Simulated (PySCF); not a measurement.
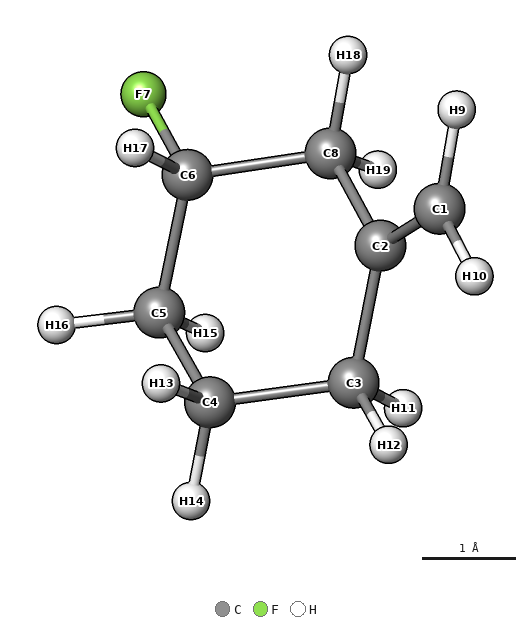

The structure (ball-and-stick view, seen at a tilt; atoms are numbered from 1 in the order of the input).

# NMR shielding calculation, with input and output: C₇H₁₁F

- system: C₇H₁₁F
- method: GIAO CAM-B3LYP/MINI NMR shielding, non-relativistic, gas phase (PySCF 2.14.0)

Some settings of this run were made unusual or wrong on purpose. The geometry comes from this level: GFN2-xTB, altered. Figures and captions count atoms from 1; the log counts them from 0 in places.

### Input file
```
{"job": {"kind": "nmr", "xc": "CAM-B3LYP", "basis": "MINI", "pop": true, "scf": {"level_shift": 0.9, "max_cycle": 66}}, "charge": 0, "multiplicity": 1}
C      2.205196    -0.974018     0.672244
C      1.131144    -0.478597    -0.002214
C     -0.031926    -1.359787    -0.512834
C     -1.395734    -0.855234     0.097735
C     -1.623010     0.662023    -0.239049
C     -0.426117     1.513646     0.311972
F     -0.626845     2.885781    -0.024050
C      0.943450     1.028559    -0.292751
H      3.020869    -0.318392     1.039439
H      2.319670    -2.058664     0.874050
H     -0.085506    -1.290355    -1.635796
H      0.140928    -2.434784    -0.237170
H     -1.373365    -0.992602     1.214316
H     -2.246406    -1.465757    -0.310555
H     -1.686817     0.805896    -1.353242
H     -2.584175     1.028418     0.214694
H     -0.394448     1.476413     1.442089
H      1.786211     1.633133     0.138894
H      0.916783     1.203849    -1.405456
```

The first line tells a small driver script what to run in PySCF; the rest is the geometry in Å.

Hardware: 1 CPU thread, shared host.

Run as:
```bash
OMP_NUM_THREADS=1 python <driver script> task.json out
```

### Log
```
final grid: 149152 points
cycle   1  E = -369.9821306150  dE =  1.070e+00  |g| = 6.457e-01  |ddm| = 6.323e+00
cycle   2  E = -370.1397701168  dE = -1.576e-01  |g| = 2.050e-01  |ddm| = 8.985e-01
cycle   3  E = -370.1563863851  dE = -1.662e-02  |g| = 1.156e-01  |ddm| = 2.730e-01
cycle   4  E = -370.1619723596  dE = -5.586e-03  |g| = 6.392e-02  |ddm| = 1.641e-01
cycle   5  E = -370.1637224392  dE = -1.750e-03  |g| = 3.482e-02  |ddm| = 9.268e-02
cycle   6  E = -370.1642502623  dE = -5.278e-04  |g| = 1.992e-02  |ddm| = 5.059e-02
cycle   7  E = -370.1644243789  dE = -1.741e-04  |g| = 1.152e-02  |ddm| = 2.866e-02
cycle   8  E = -370.1644839840  dE = -5.961e-05  |g| = 6.704e-03  |ddm| = 1.661e-02
cycle   9  E = -370.1645043140  dE = -2.033e-05  |g| = 4.022e-03  |ddm| = 9.482e-03
cycle  10  E = -370.1645115817  dE = -7.268e-06  |g| = 2.468e-03  |ddm| = 5.496e-03
cycle  11  E = -370.1645143501  dE = -2.768e-06  |g| = 1.530e-03  |ddm| = 3.322e-03
cycle  12  E = -370.1645154111  dE = -1.061e-06  |g| = 9.804e-04  |ddm| = 2.009e-03
cycle  13  E = -370.1645158465  dE = -4.354e-07  |g| = 6.363e-04  |ddm| = 1.260e-03
cycle  14  E = -370.1645160290  dE = -1.825e-07  |g| = 4.197e-04  |ddm| = 8.084e-04
cycle  15  E = -370.1645161058  dE = -7.675e-08  |g| = 2.874e-04  |ddm| = 5.186e-04
cycle  16  E = -370.1645161401  dE = -3.434e-08  |g| = 1.969e-04  |ddm| = 3.379e-04
cycle  17  E = -370.1645161553  dE = -1.520e-08  |g| = 1.362e-04  |ddm| = 2.182e-04
cycle  18  E = -370.1645161624  dE = -7.027e-09  |g| = 9.415e-05  |ddm| = 1.448e-04
cycle  19  E = -370.1645161657  dE = -3.301e-09  |g| = 6.478e-05  |ddm| = 9.740e-05
cycle  20  E = -370.1645161672  dE = -1.550e-09  |g| = 4.483e-05  |ddm| = 6.605e-05
cycle  21  E = -370.1645161679  dE = -7.230e-10  |g| = 3.153e-05  |ddm| = 4.493e-05
level shift removed, Fock matrix diagonalised once more
converged SCF energy = -370.1645161679

GIAO shielding tensors (ppm)
atom      isotropic    diamagn.    paramagn.     s11        s22        s33       span
  0 C      107.900     246.839    -138.938     29.741    113.917    180.043    150.302
  1 C      100.914     236.261    -135.347      5.457     99.516    197.769    192.312
  2 C      182.970     231.488     -48.519    177.191    181.945    189.773     12.582
  3 C      191.753     230.402     -38.649    186.429    192.007    196.823     10.395
  4 C      187.807     231.219     -43.412    184.983    187.245    191.193      6.210
  5 C      148.719     233.350     -84.631    125.816    130.739    189.600     63.784
  6 F      407.664     455.971     -48.308    368.255    411.961    442.775     74.520
  7 C      178.962     232.088     -53.126    172.068    179.435    185.383     13.315
  8 H       24.190      26.885      -2.695     20.675     21.924     29.971      9.296
  9 H       24.224      26.941      -2.717     20.659     21.949     30.063      9.404
 10 H       28.087      24.267       3.821     24.092     24.976     35.193     11.100
 11 H       27.406      26.948       0.458     21.482     25.692     35.043     13.561
 12 H       28.682      23.079       5.603     23.608     26.311     36.127     12.518
 13 H       27.909      26.661       1.248     21.082     25.257     37.387     16.305
 14 H       28.331      24.356       3.975     23.576     26.264     35.154     11.578
 15 H       27.589      26.671       0.919     21.106     25.294     36.368     15.262
 16 H       26.468      23.012       3.456     23.106     24.608     31.691      8.584
 17 H       26.895      26.804       0.091     20.924     25.909     33.852     12.928
 18 H       27.726      24.182       3.544     23.802     25.287     34.090     10.287
```

### What the run reported

```csv
quantity,value
outcome,converged
total energy,−370.164516 hartree
HOMO,−10.27 eV
LUMO,0.00 eV
dipole moment,1.49 D
"isotropic shielding, C",100.9 to 191.8 ppm
"isotropic shielding, F",407.7 ppm
"isotropic shielding, H",24.2 to 28.7 ppm
wall time,11 s
peak memory,0.48 GiB
```

### Diagnosis

Some settings of this run were drawn to be unusual or wrong. It converged; results that depend on the unusual settings are not reference values.

Hardware: one thread of Arm Neoverse V1. The machine was shared with other jobs.
